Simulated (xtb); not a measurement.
## Molecular dynamics of C$_{2}$H$_{3}$AlS

System: C$_{2}$H$_{3}$AlS, SMILES [SH][Al]1[CH]=[CH]1.
Method: GFN-FF, ALPB solvent woctanol (xtb 6.7.1).

The dynamics carries a metadynamics bias. The geometry was optimised with GFN2-xTB.

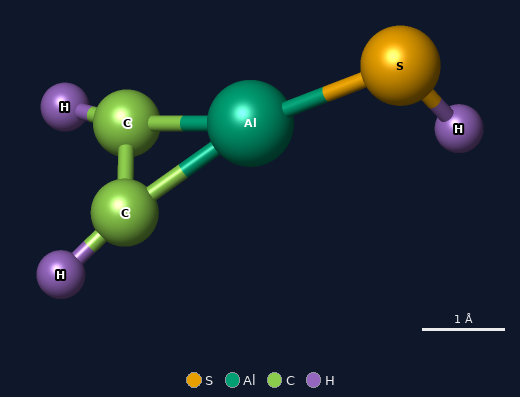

Figure 1. The starting structure (ball-and-stick view, seen at a tilt). Sticks mark near contacts. Bond lengths as drawn: Al–C 1.92 Å, Al–S 2.20 Å, C–C 1.39 Å, C–H 1.09 Å and H–S 1.34 Å.

Input file (mol.coord)
```
$coord
     -3.233842963645      3.196900707635     -2.870580910708  s
     -0.570752091695      0.871292244829     -0.697424213281  al
      1.387283852884     -0.271789859874      2.131871850783  c
      1.962616640705     -1.636194798568     -0.040062193842  c
     -5.042959040973      1.475184463571     -2.464822696681  h
      2.266580977577     -0.601429905602      3.968186756222  h
      3.346910946860     -3.162651311352     -0.113718049002  h
$end
```

File detailed.inp
```
$md
   temp=100
   time=1
   step=4
   dump=40
   hmass=4
   shake=2
   nvt=false
   sccacc=1
$metadyn
   kpush=0.035
   alp=0.6
$wall
   potential=logfermi
   sphere: 9.1, all
$end
```

Run as:
```bash
xtb mol.coord -I detailed.inp --gff --alpb woctanol bar1M --metadyn 10 --chrg 0 | tee mol.out
```

The program's output
```
* xtb version 6.7.1
   ID    Z sym.   atoms
    1   16 s      1
    2   13 al     2
    3    6 c      3, 4
    4    1 h      5-7
spherical wallpotential with radius    4.8155131 Å

           -------------------------------------------------
          |                Calculation Setup                |
           -------------------------------------------------

          program call               : xtb mol.coord -I detailed.inp --gff --alpb woctanol bar1M --metadyn 10 --chrg 0
          coordinate file            : mol.coord
          omp threads                :                     1

          ==================== Thresholds ====================
          CN  :   150.00000
          rep :   500.00000
          disp:  2500.00000
          HB1 :   250.00000
          HB2 :   450.00000

          Pauling EN used:
          Z : 1  EN :  2.20
          Z : 6  EN :  2.55
          Z :13  EN :  1.61
          Z :16  EN :  2.58
          electric field strengths (au): 0.000

           -------------------------------------------------
          |           Force Field Initialization            |
           -------------------------------------------------

          distances ...
          ----------------------------------------
          generating topology and atomic info file ...
          pair mat ...
          computing topology distances matrix with Floyd-Warshall algo ...
          making topology EEQ charges ...
          #fragments for EEQ constrain: 1
          ----------------------------------------
          generating topology and atomic info file ...
          pair mat ...
          computing topology distances matrix with Floyd-Warshall algo ...
          making topology EEQ charges ...
          #fragments for EEQ constrain: 1
          rings ...
          # BATM   2
          # H in HB   3

  atom   neighbors  erfCN metchar sp-hybrid imet pi  qest     coordinates
    1  s       2    1.92   0.00         3    0    0  -0.166   -3.233843    3.196901   -2.870581
    2  al      3    2.78   0.03         2    1    0   0.133   -0.570752    0.871292   -0.697424
    3  c       2    2.78   0.00         2    0    1  -0.064    1.387284   -0.271790    2.131872
    4  c       2    2.78   0.00         2    0    1  -0.064    1.962617   -1.636195   -0.040062
    5  h       1    0.98   0.00         0    0    0   0.068   -5.042959    1.475184   -2.464823
    6  h       1    0.97   0.00         0    0    0   0.046    2.266581   -0.601430    3.968187
    7  h       1    0.97   0.00         0    0    0   0.046    3.346911   -3.162651   -0.113718

          #atoms :   7
          #bonds :   7
          #angl  :   6
          #tors  :   9
          #nmol  :   1
          #optfrag :   1
           -------------------------------------------------
          |                   G F N - F F                   |
          |          A general generic force-field          |
          |                  Version 1.0.3                  |
           -------------------------------------------------
      * Solvation model:               ALPB
        Solvent                        woctanol
        Parameter file                 internal GFN-FF/ALPB
        Dielectric constant                9.8629E+00
        Reference state                gsolv [1 bar gas/1 M solution]
        Free energy shift                  3.2034E-03 Eh       2.0101E+00 kcal/mol
        Temperature                        1.0000E+02 K
        Density                            8.3000E-01 kg/L
        Solvent mass                       1.3023E+02 g/mol
        Interaction kernel             P16
        Born radius scaling (c1)           1.7093E+00
        Born radii integrator          GBOBC
        Born offset                        0.0000E+00 a0       0.0000E+00 AA
        H-bond correction              true
        Ion screening                  false
        Surface tension                    1.0000E-05 Eh       1.5569E+01 dyn/cm
        Grid points                               230 per atom
          Number of HB bonds (bound hydrogen)     5
          Number of HB bonds (unbound hydrogen)   4
          Number of XB bonds                      4

 E+G (total)                   0 d,  0 h,  0 min,  0.000 sec
 distance/D3 list               ...        0 min,  0.000 sec (  0.566%)
 non bonded repulsion           ...        0 min,  0.000 sec (  2.961%)
 dCN                            ...        0 min,  0.000 sec (  2.070%)
 EEQ energy and q               ...        0 min,  0.000 sec (  9.448%)
 D3                             ...        0 min,  0.000 sec (  5.276%)
 EEQ gradient                   ...        0 min,  0.000 sec (  7.279%)
 bonds                          ...        0 min,  0.000 sec (  5.113%)
 bend and torsion               ...        0 min,  0.000 sec (  7.089%)
 bonded ATM                     ...        0 min,  0.000 sec (  1.606%)
 HB/XB (incl list setup)        ...        0 min,  0.000 sec ( 17.055%)
 GBSA                           ...        0 min,  0.000 sec ( 41.005%)

         :::::::::::::::::::::::::::::::::::::::::::::::::::::
         ::                     SUMMARY                     ::
         :::::::::::::::::::::::::::::::::::::::::::::::::::::
         :: total energy              -1.020978602162 Eh    ::
         :: total w/o Gsolv           -1.014231010314 Eh    ::
         :: w/o Gsasa/hb/shift        -1.014845473113 Eh    ::
         :: gradient norm              0.104823089998 Eh/a0 ::
         ::.................................................::
         :: bond energy               -1.040606941412 Eh    ::
         :: angle energy               0.002320052020 Eh    ::
         :: torsion energy             0.000193052099 Eh    ::
         :: repulsion energy           0.037193531797 Eh    ::
         :: electrostat energy        -0.010547916147 Eh    ::
         :: dispersion energy         -0.002780821811 Eh    ::
         :: HB energy                 -0.000000015879 Eh    ::
         :: XB energy                  0.000000000000 Eh    ::
         :: bonded atm energy         -0.000001950985 Eh    ::
         :: external energy            0.000000000000 Eh    ::
         :: -> Gsolv                  -0.006747591848 Eh    ::
         ::    -> Gborn               -0.000614462799 Eh    ::
         ::    -> Gsasa               -0.008688164769 Eh    ::
         ::    -> Ghb                 -0.000648338880 Eh    ::
         ::    -> Gshift               0.003203374600 Eh    ::
         :: add. restraining           0.000000000003 Eh    ::
         :: total charge               0.000000000000 e     ::
         :::::::::::::::::::::::::::::::::::::::::::::::::::::

           -------------------------------------------------
          |                Property Printout                |
           -------------------------------------------------

molecular dipole:
                 x           y           z       tot (Debye)
 q only:        0.291      -0.567       0.415       1.934

           -------------------------------------------------
          | TOTAL ENERGY               -1.020978602162 Eh   |
          | GRADIENT NORM               0.104823089998 Eh/α |
           -------------------------------------------------
           -------------------------------------------------
          |                  Meta Dynamics                  |
           -------------------------------------------------
 trajectories on xtb.trj or xtb.trj.<n>

 MD time /ps        :    1.00
 dt /fs             :    4.00
 SCC accuracy       :    1.00
 temperature /K     :  100.00
 max steps          :   250
 block length (av.) :  1250
 dumpstep(trj) /fs  :   40.00    10
 dumpstep(coords)/fs: 1000.00   250
 H atoms mass (amu) :     4
 # deg. of freedom  :    21
 SHAKE on. # bonds  :           0  all: T
 --- metadynamics parameter ---
 kpush  :    0.035
 alpha  :    0.600
 update :      10
         time (ps)    <Epot>      Ekin   <T>   T     Etot       error
      0    0.00      0.00000   0.0152    0.    0.    -1.00525   -0.0005
    200    0.80     -1.00503   0.0157  445.  471.    -0.99685    0.0016
 average properties
 Epot               :  -1.0050466224501471
 Epot (accurate SCC):  -1.0091410004960972
 Ekin               :   1.5445486754181066E-002
 Etot               : -0.98960113569596608
 T                  :   464.50510095852923
 normal exit of md()
########################################################################
[WARNING] Runtime exception occurred
-1- gfnff_setup: Could not read topology file.
########################################################################

------------------------------------------------------------------------
------------------------------------------------------------------------
 total:
 *  cpu-time:     0 d,  0 h,  0 min,  0.025 sec
 * ratio c/w:     1.000 speedup
 SCF:
 *  cpu-time:     0 d,  0 h,  0 min,  0.000 sec
 * ratio c/w:     0.994 speedup
 MD:
 *  cpu-time:     0 d,  0 h,  0 min,  0.022 sec
 * ratio c/w:     1.000 speedup
```

Standard error
```
normal termination of xtb
```

Trajectory as extended XYZ (Å, eV, eV/Å), 25 frames, from step=0 to step=24
```
7
Properties=species:S:1:pos:R:3 step=0 time_fs=0.0 energy=-27.76796
S    -1.7113    1.6917   -1.5191
Al   -0.3020    0.4611   -0.3691
C     0.7341   -0.1438    1.1281
C     1.0386   -0.8658   -0.0212
H    -2.6686    0.7806   -1.3043
H     1.1994   -0.3183    2.0999
H     1.7711   -1.6736   -0.0602
7
Properties=species:S:1:pos:R:3 step=1 time_fs=40.0 energy=-27.52755
S    -1.7217    1.7631   -1.4270
Al   -0.2768    0.3557   -0.4350
C     0.6306   -0.1921    1.1357
C     1.0009   -1.0587    0.1629
H    -2.7070    0.8705   -1.8186
H     1.4492    0.2446    1.7870
H     2.0455   -1.3920   -0.1476
7
Properties=species:S:1:pos:R:3 step=2 time_fs=80.0 energy=-27.60117
S    -1.6524    1.6918   -1.2596
Al   -0.2810    0.2249   -0.5103
C     0.6586   -0.0990    1.0875
C     0.9442   -1.0593    0.2892
H    -2.3960    1.2174   -2.2251
H     1.0747    0.7753    1.4346
H     1.6683   -1.0940   -0.4567
7
Properties=species:S:1:pos:R:3 step=3 time_fs=120.0 energy=-27.49843
S    -1.6865    1.7092   -1.1174
Al   -0.3083    0.0010   -0.6039
C     0.6519    0.0132    1.0834
C     0.9791   -0.9648    0.4246
H    -1.7062    1.5963   -2.5282
H     0.8762    1.0317    0.8567
H     1.5501   -0.9794   -0.4785
7
Properties=species:S:1:pos:R:3 step=4 time_fs=160.0 energy=-27.65364
S    -1.6419    1.6240   -1.0334
Al   -0.4632   -0.1589   -0.6687
C     0.6019    0.3159    0.9311
C     0.9804   -0.8285    0.3376
H    -0.9012    2.0153   -2.0131
H     0.7281    1.3462    0.6447
H     1.7260   -1.2689   -0.2997
7
Properties=species:S:1:pos:R:3 step=5 time_fs=200.0 energy=-27.49642
S    -1.6246    1.6236   -1.0545
Al   -0.6180   -0.3967   -0.6796
C     0.5418    0.5216    0.6069
C     0.9336   -0.7586    0.3418
H    -0.3994    2.3751   -1.0543
H     1.1664    1.4159    0.5707
H     2.0136   -0.9187    0.0193
7
Properties=species:S:1:pos:R:3 step=6 time_fs=240.0 energy=-27.62563
S    -1.5249    1.5840   -1.1350
Al   -0.7271   -0.3627   -0.5813
C     0.6126    0.5506    0.3444
C     1.0270   -0.6817    0.1638
H    -0.9226    2.2620   -0.2414
H     1.1999    1.4479    0.6599
H     1.9463   -1.0680    0.4220
7
Properties=species:S:1:pos:R:3 step=7 time_fs=280.0 energy=-27.38998
S    -1.5352    1.6298   -1.2636
Al   -0.6894   -0.2791   -0.4005
C     0.8890    0.5167    0.1954
C     1.1377   -0.6978    0.0261
H    -1.8141    2.1221    0.0644
H     1.0101    1.2018    0.9084
H     1.6933   -1.4621    0.5400
7
Properties=species:S:1:pos:R:3 step=8 time_fs=320.0 energy=-27.45939
S    -1.5849    1.6005   -1.2721
Al   -0.6135   -0.1166   -0.2936
C     1.1337    0.4885    0.1771
C     1.1528   -0.7687   -0.1636
H    -2.3538    1.9632   -0.3592
H     1.0635    0.8261    1.2067
H     1.2862   -1.4917    0.6371
7
Properties=species:S:1:pos:R:3 step=9 time_fs=360.0 energy=-27.15654
S    -1.6330    1.5623   -1.2963
Al   -0.5311   -0.0425   -0.2179
C     1.3182    0.4578    0.2910
C     1.2016   -0.8278   -0.1612
H    -2.6956    2.1477   -0.5080
H     0.9164    1.0546    1.1861
H     0.9041   -1.8285    0.1410
7
Properties=species:S:1:pos:R:3 step=10 time_fs=400.0 energy=-27.25513
S    -1.6698    1.4935   -1.2658
Al   -0.4705    0.0229   -0.1742
C     1.3358    0.3889    0.3719
C     1.2771   -0.7761   -0.2077
H    -2.4282    2.3114   -0.7078
H     0.5923    0.8830    0.9492
H     0.5672   -1.6586   -0.0654
7
Properties=species:S:1:pos:R:3 step=11 time_fs=440.0 energy=-27.25162
S    -1.7164    1.4289   -1.3018
Al   -0.5202   -0.0168   -0.1863
C     1.2273    0.4094    0.3906
C     1.2624   -0.6968   -0.1825
H    -1.9141    2.6643   -0.5606
H     0.9586    0.9716    1.2566
H     0.7658   -1.6140   -0.2822
7
Properties=species:S:1:pos:R:3 step=12 time_fs=480.0 energy=-27.53881
S    -1.7893    1.4616   -1.2895
Al   -0.6113   -0.0234   -0.1615
C     1.1156    0.5043    0.3854
C     1.2597   -0.6151   -0.3700
H    -0.9263    2.2592   -0.8167
H     0.9010    0.6020    1.4890
H     1.3786   -1.5876    0.0551
7
Properties=species:S:1:pos:R:3 step=13 time_fs=520.0 energy=-27.48615
S    -1.7632    1.5396   -1.2002
Al   -0.7152   -0.1602   -0.2183
C     0.9154    0.5543    0.5398
C     1.1571   -0.4749   -0.3292
H    -0.3877    1.7697   -1.6262
H     1.2819    0.5974    1.5501
H     1.8589   -1.3667   -0.1152
7
Properties=species:S:1:pos:R:3 step=14 time_fs=560.0 energy=-27.72437
S    -1.5509    1.5851   -1.1395
Al   -0.7825   -0.2667   -0.2423
C     0.7370    0.3314    0.8044
C     1.0657   -0.4521   -0.1645
H    -1.0495    1.5486   -2.3005
H     1.4107    1.1146    1.1534
H     1.9549   -0.7087   -0.6587
7
Properties=species:S:1:pos:R:3 step=15 time_fs=600.0 energy=-27.53127
S    -1.3627    1.6408   -1.1551
Al   -0.7802   -0.3099   -0.1581
C     0.7279    0.1261    0.8822
C     1.1084   -0.4900   -0.1244
H    -1.6941    1.4336   -2.5370
H     0.7358    1.1864    0.8777
H     1.6483   -0.0905   -0.9427
7
Properties=species:S:1:pos:R:3 step=16 time_fs=640.0 energy=-27.48276
S    -1.2117    1.5888   -1.1978
Al   -0.7397   -0.2601   -0.1875
C     0.7159    0.2126    0.8928
C     1.1840   -0.3916   -0.1640
H    -2.0380    1.3299   -2.1288
H     0.1044    0.9366    1.3561
H     0.9501   -0.2112   -1.2016
7
Properties=species:S:1:pos:R:3 step=17 time_fs=680.0 energy=-27.17164
S    -1.1455    1.6241   -1.2877
Al   -0.7748   -0.2823   -0.1080
C     0.7413    0.0797    0.9896
C     1.2464   -0.2307   -0.2405
H    -2.3598    1.2137   -1.8588
H    -0.1438    0.7880    1.3314
H     0.9627   -0.1638   -1.3238
7
Properties=species:S:1:pos:R:3 step=18 time_fs=720.0 energy=-27.61842
S    -1.1651    1.5558   -1.3514
Al   -0.7863   -0.2077   -0.1911
C     0.7104   -0.0082    1.0145
C     1.0967   -0.3595   -0.1920
H    -2.4319    1.2432   -1.4825
H     0.4238    0.8884    1.4573
H     1.2439    0.4019   -0.9751
7
Properties=species:S:1:pos:R:3 step=19 time_fs=760.0 energy=-27.49639
S    -1.2461    1.5711   -1.4772
Al   -0.8072   -0.2688   -0.2102
C     0.6849   -0.0944    1.0532
C     1.0604   -0.1984   -0.1125
H    -2.5809    1.4980   -1.1934
H     0.9847    0.7479    1.6461
H     1.8080    0.3525   -0.6700
7
Properties=species:S:1:pos:R:3 step=20 time_fs=800.0 energy=-27.55156
S    -1.3616    1.4287   -1.5209
Al   -0.7645   -0.1994   -0.2416
C     0.5852    0.1174    0.9840
C     1.1862   -0.0803   -0.1526
H    -2.3273    2.1492   -0.8848
H     0.9611    0.0635    1.9937
H     2.1364    0.0678   -0.4364
7
Properties=species:S:1:pos:R:3 step=21 time_fs=840.0 energy=-27.53273
S    -1.6002    1.4054   -1.6008
Al   -0.6608   -0.2405   -0.3105
C     0.5490    0.0704    1.1368
C     1.1896    0.2069   -0.0424
H    -1.2872    2.4829   -0.8011
H     1.1316   -0.1720    2.0048
H     2.2386   -0.2876   -0.2155
7
Properties=species:S:1:pos:R:3 step=22 time_fs=880.0 energy=-27.56090
S    -1.7238    1.3766   -1.4578
Al   -0.5646   -0.1003   -0.4177
C     0.4782    0.0621    1.1535
C     1.2269    0.1961    0.0454
H    -0.4038    1.7791   -1.5484
H     0.7041   -0.4351    2.1490
H     2.2251    0.0221   -0.3500
7
Properties=species:S:1:pos:R:3 step=23 time_fs=920.0 energy=-27.38071
S    -1.7062    1.4788   -1.3828
Al   -0.5394   -0.2054   -0.4460
C     0.5361    0.0201    1.1365
C     1.2339    0.2849    0.1087
H    -0.7870    1.3998   -2.3760
H     0.5842   -0.4168    2.0518
H     2.2215    0.1320    0.0258
7
Properties=species:S:1:pos:R:3 step=24 time_fs=960.0 energy=-27.25299
S    -1.5461    1.4523   -1.3307
Al   -0.5660   -0.2996   -0.5020
C     0.4116    0.0303    1.1568
C     1.0722    0.2632    0.1434
H    -1.3751    1.8017   -2.6496
H     0.8951   -0.0664    2.1011
H     2.2543    0.2624    0.0451
```

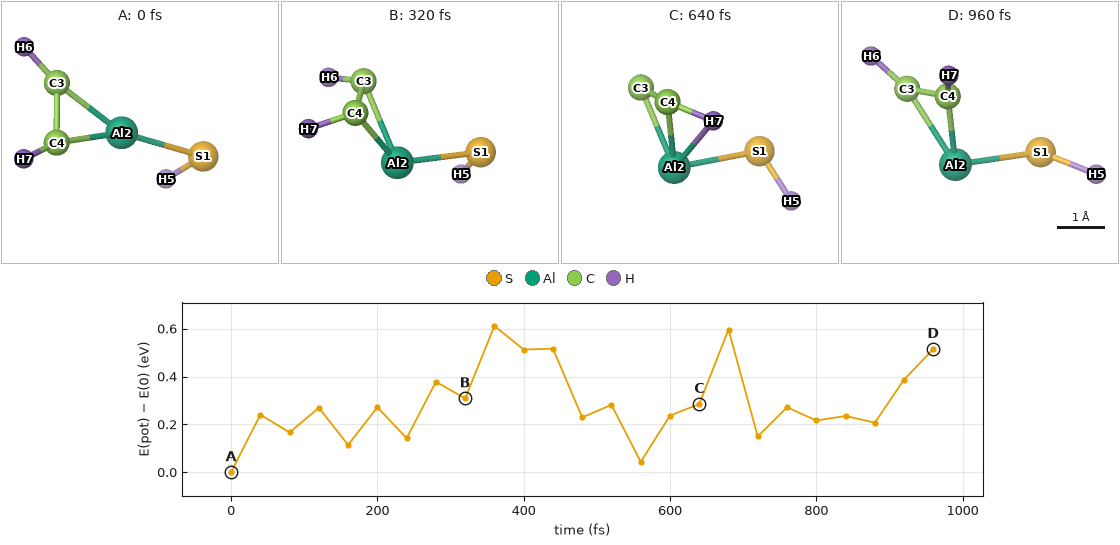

Figure 2. Frames of the molecular dynamics (ball-and-stick, seen at a tilt) above the curves, on which the letters mark them. The trajectory kept here has 25 frames over 960 fs. The potential energy ends 0.515 eV above its first value. After an unweighted best fit of the last frame on the first, the root-mean-square displacement is 0.75 Å, and Al2 has moved furthest (1.26 Å).

Key numbers

| quantity | value |
| --- | --- |
| outcome | finished |
| trajectory | 25 frames kept, 960 fs |
| potential energy (a single point apart from the frames shown) | −1.020979 hartree |
| dispersion energy (a single point apart from the frames shown) | −0.002781 hartree |
| solvation energy (a single point apart from the frames shown) | −0.006748 hartree |
| hardware | 1 thread of Arm Neoverse V1, 24 GiB of memory available, shared host |
| peak memory | 0.072 GiB |
